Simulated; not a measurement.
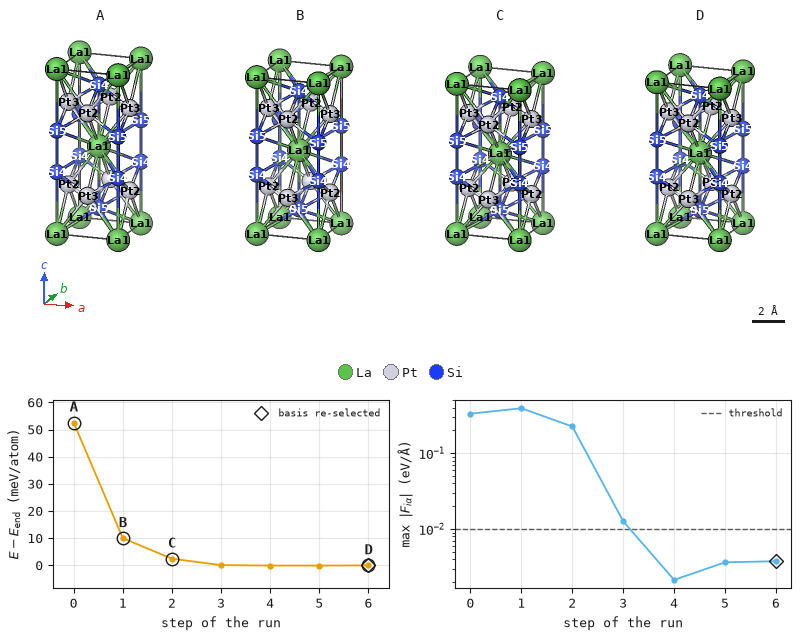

Frames of a relaxation of a crystal of LaSi2Pt2 (built on the ThCr2Si2 type), marked on the history of the run. Style: ball-and-stick. Shown: the conventional cell (2 times the calculation's cell), slightly off an axis. Lengths and directions refer to the drawn axes.

Theory: DFT PBEsol, scalar-relativistic, plane waves, PAW.

Input file:
```yaml
crystal:
  lattice:
    - [-2.0672912251, 2.0672912251, 5.4138468221]
    - [2.0672912251, -2.0672912251, 5.4138468221]
    - [2.0672912251, 2.0672912251, -5.4138468221]
  atoms:
    - { symbol: La, position: [0.0, 0.0, 0.0] }
    - { symbol: Pt, position: [0.75, 0.25, 0.5] }
    - { symbol: Pt, position: [0.25, 0.75, 0.5] }
    - { symbol: Si, position: [0.374, 0.374, 0.0] }
    - { symbol: Si, position: [0.626, 0.626, 0.0] }
basis:
  ecutwfc: 420
  ecutrho_ratio: 4
kpoints:
  mp_grid: { grid: [10, 10, 10] }
hamiltonian:
  xc: pbesol
scf:
  occupations: { method: gaussian, width: 0.05 }
output:
  forces: true
  stress: true
  eigenvalues: true
relax:
  f_tol: 0.01
  max_steps: 60
  cell: { stress_tol: 0.04 }
```

Command:
```bash
dft run input.yaml --threads 4 --pin off --max-ram 8192MiB --backend cpu --events-out ev --progress --plain --runs-dir out
```

### What happens along the run?

The largest moves relative to the cell, 0.036 Å, are those of Si4 and Si5. Si5 goes along −c. Pt and La stay in place. The volume changes by −3.3 %, with a = b 4.135 → 4.240 Å (+2.6 %), c 10.828 → 9.960 Å (−8.0 %). Among the contacts that change: Si4–Si5 2.729 → 2.438 Å, La1–Si4 4.050 → 3.761 Å, La1–Pt2 3.406 → 3.270 Å, La1–Si4 (another image) 3.226 → 3.237 Å. The space group stays I4/mmm (No. 139). Over 5 accepted moves (6 points after the start) the energy falls by 52.6 meV per atom. The largest force component goes from 0.33 to 0.0038 eV/Å. Pressure: −3.50 GPa at the start and 0.01 GPa at the end. At 1 point the geometry stayed and the basis and grid were re-selected for the new cell (energy shift of 0.1 meV per atom at most each time). From step 0 to 1: Si atoms move most (0.04 Å), volume −4.1 %, energy −42.6 meV per atom. From step 1 to 2: Si atoms move most (0.02 Å), volume −0.4 %, energy −7.6 meV per atom. From step 2 to 6: Si atoms move most (0.02 Å), volume +1.3 %, energy −2.5 meV per atom.

```
step  E − E(0), meV/atom  largest force component, eV/Å  pressure, GPa  volume, Å³/atom                      note
   0                0.00                         0.3331          -3.50           18.510                          
   1              -42.58                         0.3931           1.24           17.760                          
   2              -50.14                         0.2261           1.67           17.680                          
   3              -52.49                         0.0127          -0.55           17.974                          
   4              -52.67                         0.0021          -0.04           17.910                          
   5              -52.67                         0.0036           0.01           17.908                          
   6              -52.60                         0.0038           0.01           17.908  same geometry, new basis
```

Time and hardware: the PBEsol cell relaxation behind this (5 atoms in its input) took 42 s of wall time on 4 threads of Intel Xeon at 2.7 GHz, with a peak memory of 0.65 GiB. The host was shared, so the time is rough. The program was a development build.
